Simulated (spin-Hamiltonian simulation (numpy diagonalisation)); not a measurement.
# EPR of Cr⁵⁺ as the crystal turns

Each point is a computed resonance of Cr⁵⁺ at 94 GHz for one direction of the field in the zy plane. Spin S = 1/2; g⊥ = 1.9659 and g∥ = 1.9783. Nuclei are left out.

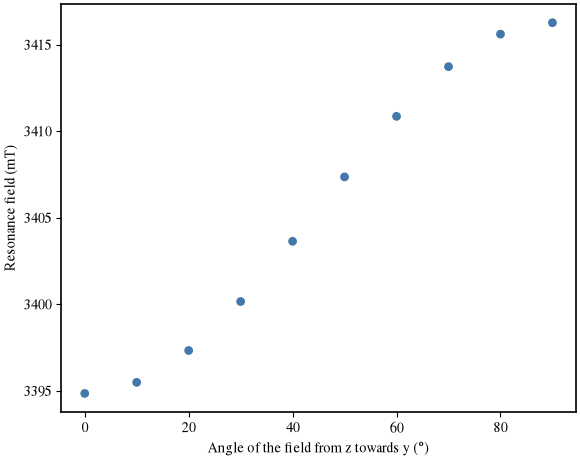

A spin 1/2 has one line at each angle. It sits at 3394.8 mT with the field along z and at 3416.3 mT along y, which gives g = 1.978 and 1.966 by hν = g μ_B B. In between g follows g² = gz² cos²θ + gy² sin²θ.
